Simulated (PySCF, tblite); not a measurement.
# C4H13AlN2: geometry, infrared bands and NMR shifts

Wanted: the infrared bands and NMR shifts of C4H13AlN2 (`C=[N][AlH2-][N+](C)(C)C`), by calculation.

Computed with tblite 0.8.0 and PySCF 2.14.0, with density-fitted response routines of our own, on a single molecule in the gas phase. Atoms are numbered from 0 throughout.

### Step 1. The starting structure

20 atoms, charge 0, multiplicity 1; geometry from: force field or distance geometry start.

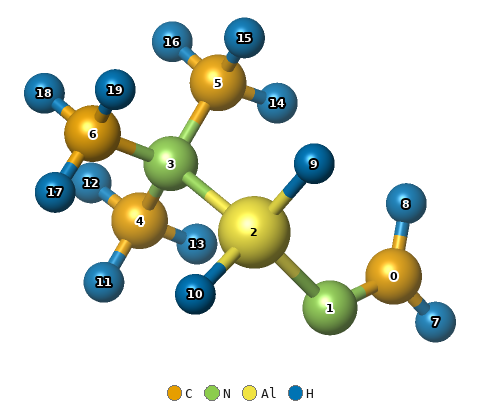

As it starts; carbon amber, nitrogen green, aluminium yellow, hydrogen blue, atoms numbered.

### Step 2. Optimising the geometry with GFN2-xTB

What the job is given:

```
{"job": {"kind": "relax", "xc": "GFN2-xTB", "basis": "xTB"}, "charge": 0, "multiplicity": 1}
C      2.604800     1.112200     1.192000
N      2.505100     0.251600     0.241900
Al     1.121400    -1.049000     0.172400
N     -0.594000    -0.180700    -0.246900
C     -0.389800     0.878800    -1.229400
C     -1.173400     0.388700     0.990400
C     -1.520800    -1.195700    -0.788600
H      3.417600     1.834500     1.194200
H      1.877900     1.140900     2.003200
H      1.008600    -1.816400     1.568800
H      1.447800    -2.100500    -0.984000
H      0.051300     0.469700    -2.171100
H     -1.358400     1.370700    -1.491000
H      0.297500     1.667500    -0.848800
H     -0.504800     1.179600     1.420300
H     -1.324500    -0.393100     1.780800
H     -2.153500     0.866800     0.791400
H     -1.119100    -1.654400    -1.719700
H     -2.509700    -0.742200    -1.020100
H     -1.689200    -2.018300    -0.046900
```

Launch:

```bash
> OMP_NUM_THREADS=1 python probes_run.py task.json out
```

This one command runs all jobs of the session in turn.

The program printed:

```text
step      E/eV     max force
  0    -601.08485    2.680
  1    -601.29084    2.448
  2    -601.45113    0.991
  3    -601.51875    0.470
  4    -601.55957    0.467
  5    -601.57807    0.375
  6    -601.59281    0.338
  7    -601.60833    0.375
  8    -601.62509    0.411
  9    -601.64111    0.414
 10    -601.65692    0.377
 11    -601.67655    0.401
 12    -601.70386    0.511
 13    -601.73884    0.645
 14    -601.77634    0.594
 15    -601.80844    0.525
 16    -601.83637    0.505
 17    -601.85991    0.576
 18    -601.86553    0.952
 19    -601.88818    0.351
 20    -601.89824    0.273
 21    -601.92521    0.357
 22    -601.93607    0.379
 23    -601.95555    0.276
 24    -601.96848    0.325
 25    -601.97754    0.234
 26    -601.98110    0.166
 27    -601.98369    0.139
 28    -601.98624    0.205
 29    -601.98933    0.249
 30    -601.99243    0.180
 31    -601.99480    0.124
 32    -601.99655    0.109
 33    -601.99810    0.112
 34    -601.99970    0.120
 35    -602.00103    0.115
 36    -602.00185    0.075
 37    -602.00254    0.056
 38    -602.00306    0.050
 39    -602.00355    0.071
 40    -602.00404    0.063
 41    -602.00453    0.067
 42    -602.00494    0.053
 43    -602.00533    0.065
 44    -602.00588    0.069
 45    -602.00677    0.099
 46    -602.00790    0.111
 47    -602.00886    0.084
 48    -602.00953    0.082
 49    -602.01009    0.066
 50    -602.01072    0.083
 51    -602.01141    0.080
 52    -602.01199    0.058
 53    -602.01244    0.059
 54    -602.01295    0.059
 55    -602.01371    0.071
 56    -602.01466    0.074
 57    -602.01543    0.056
 58    -602.01590    0.054
 59    -602.01619    0.071
 60    -602.01638    0.040
 61    -602.01652    0.024
 62    -602.01661    0.019
 63    -602.01666    0.017
 64    -602.01675    0.019
 65    -602.01685    0.026
 66    -602.01697    0.030
 67    -602.01710    0.027
 68    -602.01725    0.031
 69    -602.01742    0.029
 70    -602.01758    0.036
 71    -602.01771    0.034
 72    -602.01779    0.023
 73    -602.01785    0.014
 74    -602.01791    0.013
 75    -602.01795    0.014
 76    -602.01798    0.014
 77    -602.01800    0.013
 78    -602.01804    0.014
 79    -602.01809    0.018
 80    -602.01814    0.019
 81    -602.01819    0.028
 82    -602.01823    0.029
 83    -602.01827    0.021
 84    -602.01830    0.013
 85    -602.01832    0.008
```

Step by step: (not every step is listed)

```csv
step,energy from step 0 (eV),largest force (eV/Å)
0,0.0000,2.6797
1,-0.2060,2.4484
2,-0.3663,0.9906
3,-0.4339,0.4703
4,-0.4747,0.4674
5,-0.4932,0.3753
6,-0.5080,0.3380
7,-0.5235,0.3748
8,-0.5402,0.4113
15,-0.7236,0.5255
22,-0.8512,0.3788
29,-0.9045,0.2489
36,-0.9170,0.0749
43,-0.9205,0.0645
50,-0.9259,0.0835
57,-0.9306,0.0562
64,-0.9319,0.0192
71,-0.9329,0.0338
78,-0.9332,0.0143
80,-0.9333,0.0193
81,-0.9333,0.0281
82,-0.9334,0.0294
83,-0.9334,0.0212
84,-0.9334,0.0133
85,-0.9335,0.0081
```

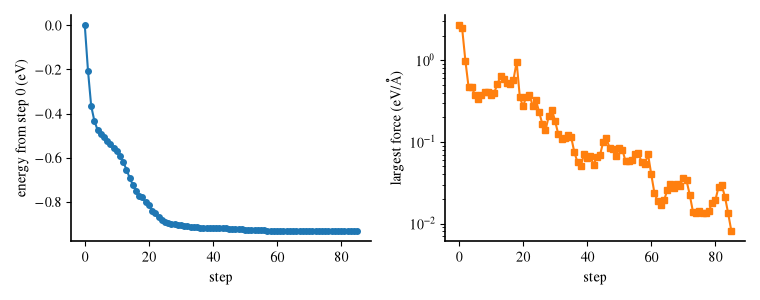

Energy and largest force along the relaxation.

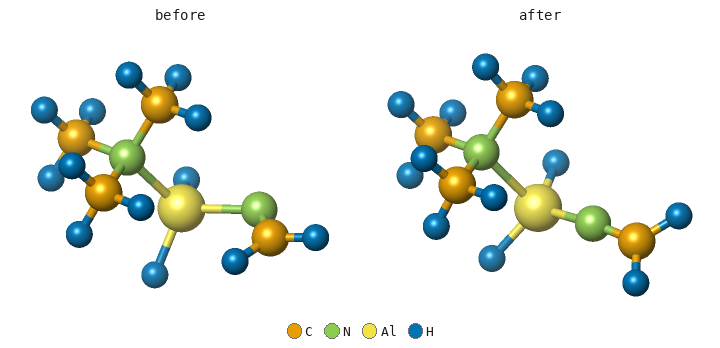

Before and after, at one scale.

Distances of close pairs at the start and the end, largest changes first:

```csv
bond,before (Å),after (Å),change (Å)
N1–Al2,1.900,1.790,-0.110
Al2–N3,1.968,2.057,+0.090
C0–N1,1.286,1.245,-0.041
Al2–H9,1.597,1.563,-0.035
Al2–H10,1.597,1.563,-0.034
C5–H14,1.121,1.088,-0.033
C5–H15,1.122,1.090,-0.032
C6–H19,1.120,1.089,-0.031
```

The end geometry stands in the next job.

### Step 3. Harmonic vibrations with GFN2-xTB

What the job is given:

```
{"job": {"kind": "ir", "xc": "GFN2-xTB", "basis": "xTB"}, "charge": 0, "multiplicity": 1}
C      2.810151     1.185060     1.341802
N      1.991942     0.371269     0.875206
Al     1.116079    -1.063470     0.259363
N     -0.674292    -0.188447    -0.252650
C     -0.435489     0.825101    -1.263470
C     -1.277758     0.389955     0.933633
C     -1.518802    -1.243234    -0.785435
H      3.499252     1.763678     0.712347
H      2.887946     1.404956     2.414776
H      0.576067    -2.091569     1.305093
H      1.516150    -1.608521    -1.149768
H      0.094158     0.367913    -2.098874
H     -1.368802     1.273129    -1.622290
H      0.202601     1.600369    -0.843216
H     -0.628016     1.175777     1.314549
H     -1.356472    -0.382644     1.698107
H     -2.270988     0.803985     0.727405
H     -1.016707    -1.702700    -1.636029
H     -2.496528    -0.862810    -1.100606
H     -1.655639    -2.007116    -0.021141
```

The program printed:

```text
mode    cm-1     km/mol
  1      56.0      1.51
  2      75.8      2.90
  3     131.7      0.91
  4     144.6      0.37
  5     157.0      0.05
  6     173.0      5.15
  7     182.2      8.25
  8     191.5      1.09
  9     235.2      0.31
 10     248.1      0.26
 11     288.0      3.59
 12     418.6      5.06
 13     425.2      0.29
 14     449.4     94.25
 15     483.8     13.52
 16     500.0      4.53
 17     609.6      8.75
 18     709.1    660.66
 19     824.0    398.32
 20     886.1     14.40
 21    1005.4      6.12
 22    1022.1      0.03
 23    1044.1      5.98
 24    1044.6      8.38
 25    1076.8      9.59
 26    1080.7     10.48
 27    1142.4      2.80
 28    1220.5      7.30
 29    1267.1      2.05
 30    1273.2      5.81
 31    1404.0      1.48
 32    1404.2      2.42
 33    1427.6      4.65
 34    1455.3      0.02
 35    1468.5      1.55
 36    1469.6      0.09
 37    1471.7     10.61
 38    1474.2     15.48
 39    1477.1      6.48
 40    1490.3     31.20
 41    1680.5    501.81
 42    1710.9    140.03
 43    1789.5    243.83
 44    2786.5    143.88
 45    2847.7    164.90
 46    2927.3     10.66
 47    2929.1     12.69
 48    2934.6    142.36
 49    3005.6      3.62
 50    3005.9      3.06
 51    3011.6     23.78
 52    3014.0     16.31
 53    3021.9      1.61
 54    3025.7     33.77
```

Which atoms move in the most intense modes:

```csv
cm⁻¹,km/mol,atoms
709,660.7,"H9 42 %, H10 42 %, Al2 13 %"
824,398.3,"H9 43 %, H10 43 %, Al2 12 %"
1680,501.8,"H10 49 %, H9 45 %"
1711,140.0,"H9 51 %, H10 47 %"
1790,243.8,"N1 51 %, C0 47 %"
2786,143.9,"H7 46 %, H8 44 %"
2848,164.9,"H8 49 %, H7 48 %"
2935,142.4,"H18 48 %, H16 25 %, H12 21 %"
```

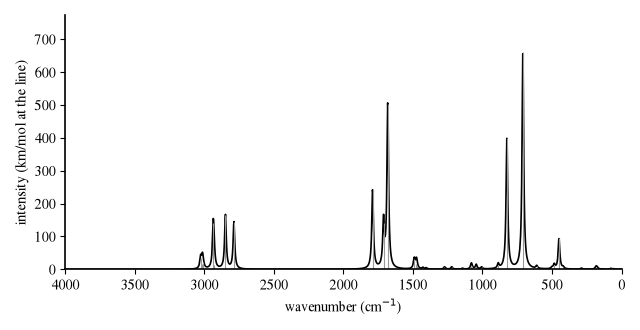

The infrared spectrum from these modes, unscaled. Lines are broadened to a width of 14 cm⁻¹ (Lorentzian).

### Step 4. NMR shieldings: PBE0/pcSseg-1

Same as in step 3 but for these lines:

```diff
@@ -1,2 +1,2 @@
-{"job": {"kind": "ir", "xc": "GFN2-xTB", "basis": "xTB"}, "charge": 0, "multiplicity": 1}
+{"job": {"kind": "nmr", "xc": "PBE0", "basis": "pcSseg-1"}, "charge": 0, "multiplicity": 1}
 C      2.810151     1.185060     1.341802
```

Method: GIAO PBE0/pcSseg-1 NMR shielding, non-relativistic, gas phase.

The program printed:

```text
coarse grid: 16152 points
cycle   1  E = -511.5778433897  dE =  5.510e-01  |g| = 5.391e-01  |ddm| = 3.730e+00
cycle   2  E = -511.4506042995  dE =  1.272e-01  |g| = 9.212e-01  |ddm| = 1.618e+00
cycle   3  E = -511.6472321759  dE = -1.966e-01  |g| = 1.149e-01  |ddm| = 1.146e+00
cycle   4  E = -511.6499820346  dE = -2.750e-03  |g| = 3.940e-02  |ddm| = 8.943e-02
cycle   5  E = -511.6503037980  dE = -3.218e-04  |g| = 1.016e-02  |ddm| = 3.022e-02
cycle   6  E = -511.6503231771  dE = -1.938e-05  |g| = 3.483e-03  |ddm| = 1.030e-02
cycle   7  E = -511.6503259015  dE = -2.724e-06  |g| = 7.380e-04  |ddm| = 3.455e-03
final grid: 148544 points
cycle   8  E = -511.6885611112  dE = -4.470e-05  |g| = 9.312e-03  |ddm| = 2.968e-02
cycle   9  E = -511.6885545061  dE =  6.605e-06  |g| = 1.071e-02  |ddm| = 1.829e-02
cycle  10  E = -511.6885823579  dE = -2.785e-05  |g| = 1.787e-03  |ddm| = 1.054e-02
cycle  11  E = -511.6885830205  dE = -6.626e-07  |g| = 3.313e-04  |ddm| = 1.406e-03
cycle  12  E = -511.6885830417  dE = -2.126e-08  |g| = 1.252e-04  |ddm| = 3.237e-04
cycle  13  E = -511.6885830448  dE = -3.032e-09  |g| = 3.725e-05  |ddm| = 1.109e-04
cycle  14  E = -511.6885830451  dE = -2.952e-10  |g| = 5.609e-06  |ddm| = 3.438e-05
converged SCF energy = -511.6885830451

GIAO shielding tensors (ppm)
atom      isotropic    diamagn.    paramagn.     s11        s22        s33       span
  0 C       13.559     251.852    -238.293    -72.434     -8.508    121.619    194.053
  1 N     -246.704     332.411    -579.115   -852.275   -208.219    320.383   1172.658
  2 Al     431.032     797.817    -366.785    366.068    433.284    493.745    127.677
  3 N      229.063     321.806     -92.744    206.775    237.253    243.160     36.385
  4 C      139.593     249.791    -110.198    116.753    117.687    184.338     67.585
  5 C      139.606     249.602    -109.997    116.589    117.775    184.453     67.864
  6 C      140.824     248.098    -107.274    117.102    117.687    187.684     70.582
  7 H       21.604      29.119      -7.515     19.978     20.906     23.929      3.952
  8 H       21.605      28.873      -7.268     19.996     20.879     23.938      3.942
  9 H       27.143      32.005      -4.861     24.224     25.587     31.619      7.395
 10 H       27.153      32.000      -4.848     24.238     25.581     31.639      7.402
 11 H       28.743      31.780      -3.037     24.374     26.601     35.255     10.881
 12 H       29.760      31.336      -1.577     26.317     27.159     35.804      9.487
 13 H       29.061      32.540      -3.479     24.132     27.695     35.357     11.225
 14 H       29.099      32.417      -3.318     24.181     27.712     35.405     11.224
 15 H       28.741      31.656      -2.916     24.368     26.611     35.243     10.875
 16 H       29.753      31.209      -1.456     26.309     27.147     35.803      9.494
 17 H       28.649      30.595      -1.946     24.619     26.441     34.887     10.268
 18 H       29.687      30.059      -0.372     26.416     27.136     35.509      9.093
 19 H       28.683      30.583      -1.900     24.695     26.433     34.921     10.226
```

Run time: 88 s. Hardware: 1 thread of Intel Xeon at 2.50GHz, shared host; peak memory 0.86 GiB.

The references, computed at this level on geometries of the same kind, shield at (ppm): 1H TMS 31.72, 13C TMS 186.9, 15N NH3 267.7, 27Al AlH4- 490.0. Their shielding less the atom's gives the shift. The references are single molecules in the gas phase, so shifts against H2O, NH3, PH3, H3PO4 or CFCl3 are not on the usual liquid scales and can be off by tens of ppm. Shifts against hydride references such as AlH4− lie on their own scale. Atoms listed in one row are averaged.

```csv
atoms,environment,σ (ppm),δ (ppm)
C0,C=N carbon,13.6,173.4
"C4, C5, C6",methyl carbon bonded to N,140.0,46.9
H7,hydrogen on a C=N carbon,21.60,10.11
H8,hydrogen on a C=N carbon,21.60,10.11
"H9, H10",hydrogen on an aluminium bonded to 2 N,27.15,4.57
"H11, H12, H13, H14, H15 and 4 more",hydrogen on a methyl carbon bonded to N,29.13,2.59
N1,imine nitrogen,-246.7,514.4
N3,donor nitrogen of a Lewis adduct,229.1,38.7
Al2,"aluminium bonded to 2 N, 2 H",431.0,58.9
```

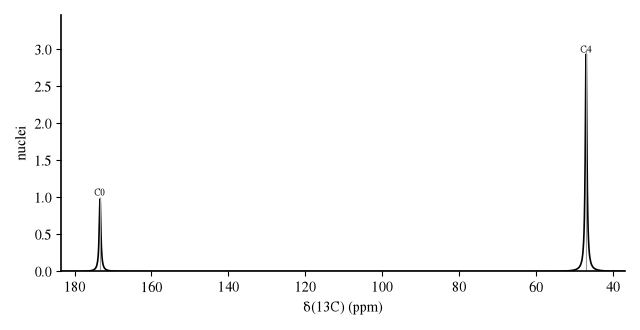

13C lines at the computed shifts, without couplings. Lines are broadened to a width of 0.51 ppm (Lorentzian).

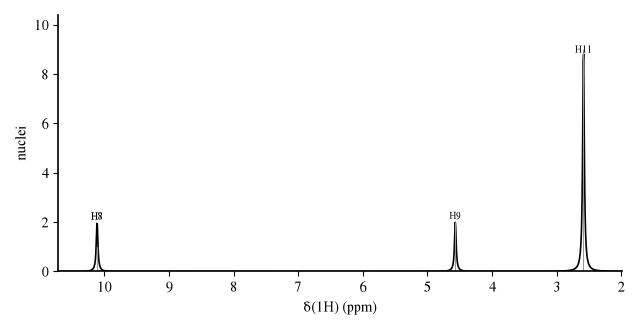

1H lines at the computed shifts, without couplings. Lines are broadened to a width of 0.03 ppm (Lorentzian).

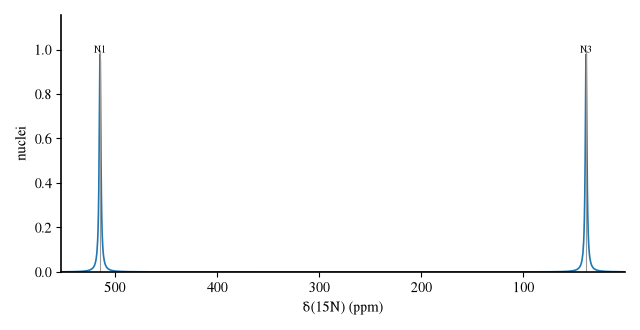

15N lines at the computed shifts, without couplings. Lines are broadened to a width of 2 ppm (Lorentzian).

Charges from the same density, by scheme (e):

```csv
atoms,Mulliken,IAO,Hirshfeld,ESP fit
C0,0.07,-0.06,0.01,0.35
N1,-0.67,-0.57,-0.30,-0.72
Al2,0.85,0.69,0.35,0.90
N3,-0.77,-0.18,-0.02,0.05
"C4, C5, C6",-0.09,-0.31,-0.05,-0.48
```

Mulliken charges:

C0 0.07; N1 -0.67; Al2 0.85; N3 -0.77; C4 -0.09; C5 -0.09; C6 -0.09; H7 0.08; H8 0.08; H9 -0.30; H10 -0.30; H11 0.15; H12 0.11; H13 0.15; H14 0.15; H15 0.15; H16 0.11; H17 0.15; H18 0.12; H19 0.15

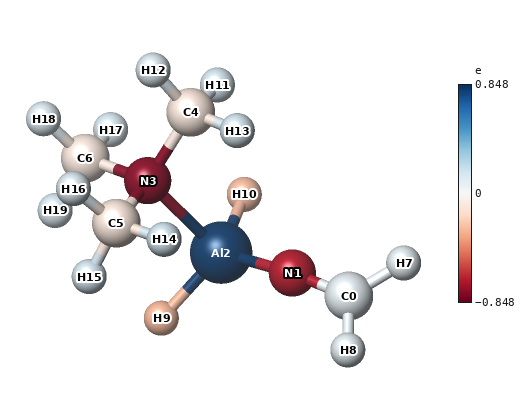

Mulliken charges, as colours on the atoms.

Mayer bond orders: C0–N1 2.00, N1–Al2 0.83, Al2–N3 0.35, N3–C4 0.91, N3–C5 0.91, N3–C6 0.91.

### Step 5. Summary of results

| quantity | value |
| --- | --- |
| strongest single infrared mode (GFN2-xTB) | 709 cm⁻¹, 661 km/mol |
| zero-point energy (GFN2-xTB) | 100.9 kcal/mol |
| 13C shifts against TMS (PBE0/pcSseg-1, means over atoms taken as alike) | 173.4, 46.9 ppm |
| 1H shifts against TMS (PBE0/pcSseg-1, means over atoms taken as alike) | 10.11, 10.11, 4.57, 2.59 ppm |
| 15N shifts against NH3 (PBE0/pcSseg-1) | 514.4, 38.7 ppm |
| 27Al shifts against AlH4- (PBE0/pcSseg-1) | 58.9 ppm |

In words: Relaxing lowered the energy by 0.933 eV in 85 steps; the close pair that moved most is N1–Al2, from 1.900 to 1.790 Å. All 54 modes are real, so the xTB geometry is a minimum. The strongest single mode, at 709 cm⁻¹, moves mainly H9 and H10. GFN2-xTB is a fitted tight-binding method: band positions and strengths are rough. Its intensities can rank the bands wrongly. At PBE0/pcSseg-1: Shielding is most anisotropic at N1 (span 1173 ppm, paramagnetic term -579 ppm).
